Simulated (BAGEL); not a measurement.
# CH3BF2S (methylthiodifluoroborane) at PBE0/def2-SVP (density fitting with qzvpp-jkfit)

What is the energy change on altering one bond length of CH3BF2S (methylthiodifluoroborane) at PBE0/def2-SVP (density fitting with qzvpp-jkfit)? 

Program for the calculation: BAGEL 1.2.2.

1 further run of the same task is left out (set aside as unsound or not needed). Runs told in other sessions of the task aren't counted.

### Step 1. Starting point

CH3BF2S: 8 atoms, total charge 0, spin state singlet. As SMILES, `CSB(F)F`. Geometry: relaxed at PBE0-D4/def2-TZVP.

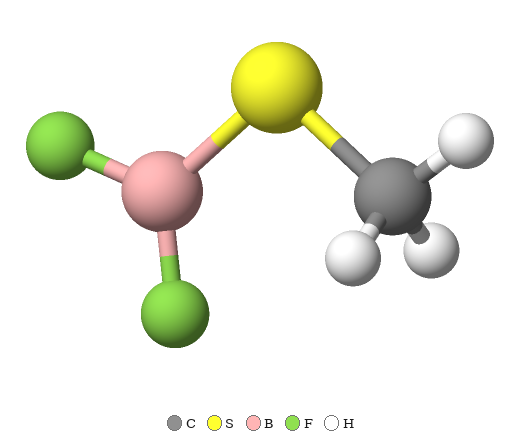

Viewed from a chosen angle; carbon grey, sulfur yellow, boron pink, fluorine green, hydrogen white.

### Step 2. A single-point energy at PBE0/def2-SVP (density fitting with qzvpp-jkfit)

The input, input.json:

```json
{ "bagel": [

{
  "title": "molecule",
  "basis": "svp",
  "df_basis": "qzvpp-jkfit",
  "angstrom": "true",
  "geometry": [
    { "atom": "C", "xyz": [   -0.803300,    0.136900,    0.921900 ] },
    { "atom": "S", "xyz": [    0.719300,   -0.779600,    0.569900 ] },
    { "atom": "B", "xyz": [    1.068100,   -0.245300,   -1.103500 ] },
    { "atom": "F", "xyz": [    2.133800,   -0.711800,   -1.727700 ] },
    { "atom": "F", "xyz": [    0.295400,    0.609600,   -1.753200 ] },
    { "atom": "H", "xyz": [   -0.637500,    1.209000,    0.840300 ] },
    { "atom": "H", "xyz": [   -1.080700,   -0.107300,    1.946100 ] },
    { "atom": "H", "xyz": [   -1.603000,   -0.168600,    0.250500 ] }
  ]
},
{
  "title": "ks",
  "xc_func": "pbe0"
},
{
  "title": "print",
  "file": "orbitals.molden",
  "orbitals": "true"
}

]}
```

The run is started by

```sh
BAGEL_NUM_THREADS=1 BAGEL input.json > input.out
```

Standard output:

```text
* using 1 threads per process

  ===============================================================
  ===============================================================

  *** Geometry ***

  { "atom" : "C", "xyz" : [     -1.518017,      0.258704,      1.742139 ] },
  { "atom" : "S", "xyz" : [      1.359280,     -1.473230,      1.076955 ] },
  { "atom" : "B", "xyz" : [      2.018416,     -0.463550,     -2.085313 ] },
  { "atom" : "F", "xyz" : [      4.032298,     -1.345107,     -3.264880 ] },
  { "atom" : "F", "xyz" : [      0.558225,      1.151977,     -3.313068 ] },
  { "atom" : "H", "xyz" : [     -1.204700,      2.284679,      1.587937 ] },
  { "atom" : "H", "xyz" : [     -2.042227,     -0.202768,      3.677596 ] },
  { "atom" : "H", "xyz" : [     -3.029231,     -0.318608,      0.473376 ] },

  Number of auxiliary basis functions:      486

  Since a DF basis is specified, we compute 2- and 3-index integrals:
    o Being stored without compression. Storage requirement is 0.031 GB

  Number of basis functions:       89
  Number of electrons      :       48

    * METHOD: MOLECULE                             0.19

  *** Kohn-Sham DFT ***

    * Removing 15015 points whose weight is below 1.00e-10
    * Grid points: 104233

  === Nuclear Repulsion ===
   215.6601556498

       - DIIS with orbital gradients will be used.

  === KS iteration (pbe0 / svp) ===
      0       -624.83144254          0.10514831           0.30
      1       -526.44041227          0.16385330           0.29
      2       -547.02969762          0.17787318           0.29
      3       -642.03539500          0.09346628           0.30
      4       -657.28405242          0.06286341           0.30
      5       -660.82662546          0.04608328           0.30
      6       -661.83855746          0.01886132           0.30
      7       -662.00536914          0.00877572           0.30
      8       -662.04278485          0.00349185           0.30
      9       -662.05074455          0.00118134           0.30
     10       -662.05163002          0.00055214           0.30
     11       -662.05177643          0.00011189           0.30
     12       -662.05178301          0.00001585           0.30
     13       -662.05178316          0.00000832           0.30
     14       -662.05178320          0.00000242           0.30
     15       -662.05178320          0.00000055           0.30
     16       -662.05178320          0.00000035           0.30
     17       -662.05178320          0.00000006           0.30
     18       -662.05178320          0.00000004           0.30
     19       -662.05178320          0.00000001           0.30
     20       -662.05178320          0.00000001           0.30
    * SCF iteration converged.

    * Permanent dipole moment:
           (    0.640813,    -0.244553,    -0.450817) a.u.

    * METHOD: KS                                   6.68

    * METHOD: PRINT                                0.01

  ===============================================================
```

It took 7.2 s on 1 thread of Arm Neoverse V2, shared host; peak memory 0.45 GiB.

### Step 3. The distorted shape

The input, job.json:

```json
{ "bagel": [

{
  "title": "molecule",
  "basis": "svp",
  "df_basis": "qzvpp-jkfit",
  "angstrom": true,
  "geometry": [
    { "atom": "C", "xyz": [      -2.082164,       0.696711,       1.670954 ] },
    { "atom": "S", "xyz": [      -0.559564,      -0.219789,       1.318954 ] },
    { "atom": "B", "xyz": [      -0.210764,       0.314511,      -0.354446 ] },
    { "atom": "F", "xyz": [       2.133800,      -0.711800,      -1.727700 ] },
    { "atom": "F", "xyz": [      -0.983464,       1.169411,      -1.004146 ] },
    { "atom": "H", "xyz": [      -1.916364,       1.768811,       1.589354 ] },
    { "atom": "H", "xyz": [      -2.359564,       0.452511,       2.695154 ] },
    { "atom": "H", "xyz": [      -2.881864,       0.391211,       0.999554 ] }
  ]
},

{
  "title": "ks",
  "xc_func": "pbe0"
},

{
  "title": "print",
  "file": "orbitals.molden",
  "orbitals": true
}

]}
```

The run is started by

```sh
BAGEL_NUM_THREADS=1 BAGEL job.json > job.out
```

Standard output:

```text
* using 1 threads per process

  ===============================================================
  ===============================================================

  *** Geometry ***

  { "atom" : "C", "xyz" : [     -3.934720,      1.316593,      3.157645 ] },
  { "atom" : "S", "xyz" : [     -1.057423,     -0.415341,      2.492462 ] },
  { "atom" : "B", "xyz" : [     -0.398286,      0.594340,     -0.669806 ] },
  { "atom" : "F", "xyz" : [      4.032298,     -1.345107,     -3.264880 ] },
  { "atom" : "F", "xyz" : [     -1.858478,      2.209867,     -1.897561 ] },
  { "atom" : "H", "xyz" : [     -3.621403,      3.342568,      3.003444 ] },
  { "atom" : "H", "xyz" : [     -4.458930,      0.855122,      5.093103 ] },
  { "atom" : "H", "xyz" : [     -5.445934,      0.739282,      1.888883 ] },

  Number of auxiliary basis functions:      486

  Since a DF basis is specified, we compute 2- and 3-index integrals:
    o Being stored without compression. Storage requirement is 0.031 GB

  Number of basis functions:       89
  Number of electrons      :       48

    * METHOD: MOLECULE                             0.19

  *** Kohn-Sham DFT ***

    * Removing 13716 points whose weight is below 1.00e-10
    * Grid points: 105532

  === Nuclear Repulsion ===
   186.0253439584

       - DIIS with orbital gradients will be used.

  === KS iteration (pbe0 / svp) ===
      0       -606.92127439          0.13113172           0.31
      1       -456.81722797          0.23664279           0.30
      2       -585.58865581          0.09965519           0.30
      3       -605.07351716          0.12846437           0.31
      4       -649.50090239          0.08632587           0.30
      5       -650.97362939          0.09752724           0.30
      6       -650.52280196          0.08577880           0.31
      7       -650.85107215          0.08508568           0.32
      8       -602.26022397          0.14793968           0.31
      9       -661.40480555          0.02004953           0.31
     10       -649.14591545          0.04372195           0.32
     11       -661.36679535          0.02137269           0.32
     12       -661.52222710          0.01473799           0.31
     13       -661.51804289          0.01500634           0.30
     14       -661.57770197          0.01352436           0.30
     15       -661.60184703          0.01256565           0.30
     16       -657.03518293          0.05299828           0.31
     17       -661.78458252          0.00440162           0.30
     18       -661.79155976          0.00268378           0.30
     19       -661.78626976          0.00358630           0.31
     20       -661.78565002          0.00361244           0.31
     21       -661.79251452          0.00215251           0.31
     22       -661.79644139          0.00022059           0.31
     23       -661.79648417          0.00005832           0.31
     24       -661.79648700          0.00001129           0.30
     25       -661.79648715          0.00000680           0.31
     26       -661.79648724          0.00000360           0.30
     27       -661.79648725          0.00000246           0.31
     28       -661.79648727          0.00000125           0.31
     29       -661.79648727          0.00000203           0.31
     30       -661.79648727          0.00000054           0.31
     31       -661.79648727          0.00000028           0.31
     32       -661.79648727          0.00000024           0.31
     33       -661.79648727          0.00000014           0.31
     34       -661.79648727          0.00000006           0.31
     35       -661.79648727          0.00000006           0.30
     36       -661.79648727          0.00000004           0.30
     37       -661.79648727          0.00000002           0.30
     38       -661.79648727          0.00000001           0.30
     39       -661.79648727          0.00000001           0.30
     40       -661.79648727          0.00000001           0.30
    * SCF iteration converged.

    * Permanent dipole moment:
           (    2.609944,    -0.994934,    -1.843170) a.u.

    * METHOD: KS                                  13.00

    * METHOD: PRINT                                0.01

  ===============================================================
```

Run time: 14 s. Hardware: 1 thread of Arm Neoverse V2, shared host; peak memory 0.45 GiB.

### Step 4. What came out

Level: PBE0/def2-SVP (density fitting with qzvpp-jkfit).

| quantity | value |
| --- | --- |
| first shape: total energy | -662.05178 Eh |
| first shape: dipole moment | 2.09 D |
| first shape: HOMO energy | -7.64 eV |
| first shape: LUMO energy | 0.52 eV |
| first shape: HOMO–LUMO gap | 8.16 eV |
| distorted shape: total energy | -661.79649 Eh |
| distorted shape: dipole moment | 8.51 D |
| distorted shape: HOMO energy | -7.32 eV |
| distorted shape: LUMO energy | -4.21 eV |
| distorted shape: HOMO–LUMO gap | 3.11 eV |
| energy change with the B3–F4 bond stretched from 1.320 to 2.905 Å | 6.947 eV |

What this shows: With the B3–F4 bond stretched from 1.320 to 2.905 Å the energy rises by 6.95 eV (160 kcal/mol). The first shape isn't relaxed at this level, so the change isn't measured from a minimum. A restricted reference can't describe the breaking bond well at this length.
